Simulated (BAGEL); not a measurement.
# C2H3BFP (SMILES C#CB(F)P) at HF/STO-3G (density fitting with qzvpp-jkfit)

What is the energy change on altering one bond length of C2H3BFP at HF/STO-3G (density fitting with qzvpp-jkfit)? 

Program for the calculation: BAGEL 1.2.2.

1 further run of the same task is left out (set aside as unsound or not needed).

### Step 1. Starting point

C2H3BFP: 8 atoms, total charge 0, spin state singlet. SMILES: `C#CB(F)P`. The shape is that of a GFN2-xTB optimisation. This is one conformer, not always the lowest.

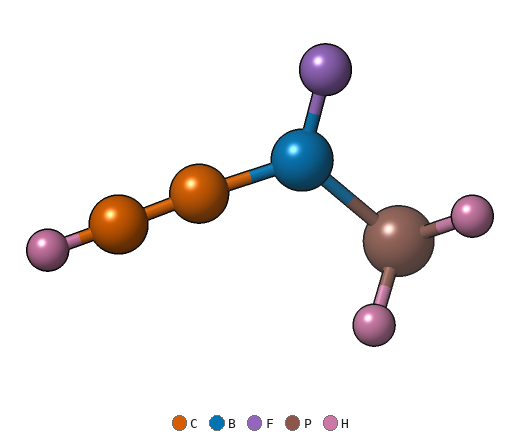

The structure, seen from a chosen angle (carbon orange, boron blue, fluorine purple, phosphorus brown, hydrogen pink).

### Step 2. The energy at HF/STO-3G (density fitting with qzvpp-jkfit)

calc.json reads:

```json
{ "bagel": [

{
  "title": "molecule",
  "basis": "sto-3g",
  "df_basis": "qzvpp-jkfit",
  "angstrom": true,
  "geometry": [
    { "atom": "C", "xyz": [    0.458610,   -0.012650,    2.212220 ] },
    { "atom": "C", "xyz": [    0.160220,    0.312990,    1.091070 ] },
    { "atom": "B", "xyz": [   -0.204710,    0.651160,   -0.336690 ] },
    { "atom": "F", "xyz": [   -0.172500,    1.910760,   -0.741070 ] },
    { "atom": "P", "xyz": [   -0.853080,   -0.666640,   -1.555670 ] },
    { "atom": "H", "xyz": [    0.715580,   -0.279800,    3.197190 ] },
    { "atom": "H", "xyz": [   -0.130040,   -0.239190,   -2.655260 ] },
    { "atom": "H", "xyz": [    0.025920,   -1.676630,   -1.211790 ] }
  ]
},
{ "title": "hf" },
{ "title": "print", "file": "orbitals.molden", "orbitals": true }

]}
```

Command:

```bash
BAGEL_NUM_THREADS=1 BAGEL calc.json > calc.out
```

Standard output:

```text
* using 1 threads per process

  ===============================================================
  ===============================================================

  *** Geometry ***

  { "atom" : "C", "xyz" : [      0.866647,     -0.023905,      4.180490 ] },
  { "atom" : "C", "xyz" : [      0.302772,      0.591465,      2.061823 ] },
  { "atom" : "B", "xyz" : [     -0.386846,      1.230514,     -0.636252 ] },
  { "atom" : "F", "xyz" : [     -0.325978,      3.610813,     -1.400419 ] },
  { "atom" : "P", "xyz" : [     -1.612088,     -1.259767,     -2.939790 ] },
  { "atom" : "H", "xyz" : [      1.352250,     -0.528745,      6.041813 ] },
  { "atom" : "H", "xyz" : [     -0.245740,     -0.452004,     -5.017714 ] },
  { "atom" : "H", "xyz" : [      0.048982,     -3.168372,     -2.289951 ] },

  Number of auxiliary basis functions:      484

  Since a DF basis is specified, we compute 2- and 3-index integrals:
    o Being stored without compression. Storage requirement is 0.004 GB

  Number of basis functions:       32
  Number of electrons      :       44

    * METHOD: MOLECULE                             0.17

  *** RHF ***

  === Nuclear Repulsion ===
   171.9925015184

      * DIIS with orbital gradients will be used.

  === RHF iteration (sto-3g) ===
      0       -535.78785831          0.01367407           0.02
      1       -535.85733570          0.00406979           0.02
      2       -535.86269654          0.00109932           0.02
      3       -535.86319296          0.00063479           0.02
      4       -535.86329234          0.00011708           0.02
      5       -535.86330331          0.00005782           0.02
      6       -535.86330683          0.00002384           0.02
      7       -535.86330746          0.00000622           0.02
      8       -535.86330749          0.00000128           0.02
      9       -535.86330749          0.00000058           0.02
     10       -535.86330749          0.00000035           0.02
     11       -535.86330749          0.00000008           0.02
     12       -535.86330749          0.00000004           0.02
     13       -535.86330749          0.00000002           0.02
     14       -535.86330749          0.00000001           0.02
     15       -535.86330749          0.00000000           0.02
    * SCF iteration converged.

    * Permanent dipole moment:
           (   -0.272271,     0.178580,    -0.154754) a.u.

    * METHOD: HF                                   0.46

    * METHOD: PRINT                                0.00

  ===============================================================
```

It took 0.78 s on 1 thread of Arm Neoverse V2, shared host.

### Step 3. The distorted shape

calc.json reads:

```json
{ "bagel" : [

{
  "title" : "molecule",
  "basis" : "sto-3g",
  "df_basis" : "qzvpp-jkfit",
  "angstrom" : true,
  "geometry" : [
    { "atom" : "C", "xyz" : [    0.548123,   -0.110338,    2.548550 ] },
    { "atom" : "C", "xyz" : [    0.160220,    0.312990,    1.091070 ] },
    { "atom" : "B", "xyz" : [   -0.204710,    0.651160,   -0.336690 ] },
    { "atom" : "F", "xyz" : [   -0.172500,    1.910760,   -0.741070 ] },
    { "atom" : "P", "xyz" : [   -0.853080,   -0.666640,   -1.555670 ] },
    { "atom" : "H", "xyz" : [    0.805093,   -0.377488,    3.533520 ] },
    { "atom" : "H", "xyz" : [   -0.130040,   -0.239190,   -2.655260 ] },
    { "atom" : "H", "xyz" : [    0.025920,   -1.676630,   -1.211790 ] }
  ]
},
{ "title" : "hf" },
{ "title" : "print", "file" : "orbitals.molden", "orbitals" : true }

]}
```

Command:

```bash
BAGEL_NUM_THREADS=1 BAGEL calc.json > calc.out
```

Standard output:

```text
* using 1 threads per process

  ===============================================================
  ===============================================================

  *** Geometry ***

  { "atom" : "C", "xyz" : [      1.035802,     -0.208509,      4.816062 ] },
  { "atom" : "C", "xyz" : [      0.302772,      0.591465,      2.061823 ] },
  { "atom" : "B", "xyz" : [     -0.386846,      1.230514,     -0.636252 ] },
  { "atom" : "F", "xyz" : [     -0.325978,      3.610813,     -1.400419 ] },
  { "atom" : "P", "xyz" : [     -1.612088,     -1.259767,     -2.939790 ] },
  { "atom" : "H", "xyz" : [      1.521405,     -0.713349,      6.677385 ] },
  { "atom" : "H", "xyz" : [     -0.245740,     -0.452004,     -5.017714 ] },
  { "atom" : "H", "xyz" : [      0.048982,     -3.168372,     -2.289951 ] },

  Number of auxiliary basis functions:      484

  Since a DF basis is specified, we compute 2- and 3-index integrals:
    o Being stored without compression. Storage requirement is 0.004 GB

  Number of basis functions:       32
  Number of electrons      :       44

    * METHOD: MOLECULE                             0.17

  *** RHF ***

  === Nuclear Repulsion ===
   165.5256755341

      * DIIS with orbital gradients will be used.

  === RHF iteration (sto-3g) ===
      0       -535.56154214          0.01447255           0.02
      1       -535.63387890          0.00641124           0.02
      2       -535.64066216          0.00521826           0.02
      3       -535.64637241          0.00172481           0.02
      4       -535.64844499          0.00108322           0.02
      5       -535.65100138          0.00093336           0.02
      6       -535.65493737          0.00028149           0.02
      7       -535.65482887          0.00026525           0.02
      8       -535.65501364          0.00004586           0.02
      9       -535.65501643          0.00002207           0.02
     10       -535.65501663          0.00001716           0.02
     11       -535.65501731          0.00000271           0.02
     12       -535.65501732          0.00000214           0.02
     13       -535.65501732          0.00000188           0.02
     14       -535.65501733          0.00000144           0.02
     15       -535.65501735          0.00000065           0.02
     16       -535.65501735          0.00000028           0.02
     17       -535.65501735          0.00000014           0.02
     18       -535.65501735          0.00000010           0.02
     19       -535.65501735          0.00000003           0.02
     20       -535.65501735          0.00000001           0.02
     21       -535.65501735          0.00000001           0.02
    * SCF iteration converged.

    * Permanent dipole moment:
           (   -0.367489,     0.260224,    -0.505772) a.u.

    * METHOD: HF                                   0.59

    * METHOD: PRINT                                0.00

  ===============================================================
```

Wall time 0.92 s (1 thread of Arm Neoverse V2, shared host).

### Step 4. What came out

Level: HF/STO-3G (density fitting with qzvpp-jkfit).

| quantity | value |
| --- | --- |
| first shape: total energy | -535.86331 Eh |
| first shape: dipole moment | 0.92 D |
| first shape: HOMO energy | -7.48 eV |
| first shape: LUMO energy | 6.06 eV |
| first shape: HOMO–LUMO gap | 13.53 eV |
| distorted shape: total energy | -535.65502 Eh |
| distorted shape: dipole moment | 1.72 D |
| distorted shape: HOMO energy | -6.72 eV |
| distorted shape: LUMO energy | 5.59 eV |
| distorted shape: HOMO–LUMO gap | 12.30 eV |
| energy change with the C1–C2 bond stretched from 1.205 to 1.567 Å | 5.668 eV |

**Reading.** With the C1–C2 bond stretched from 1.205 to 1.567 Å the energy rises by 5.67 eV (131 kcal/mol). The first shape isn't relaxed at this level, so the change isn't measured from a minimum. The minimal basis adds a large error of its own.
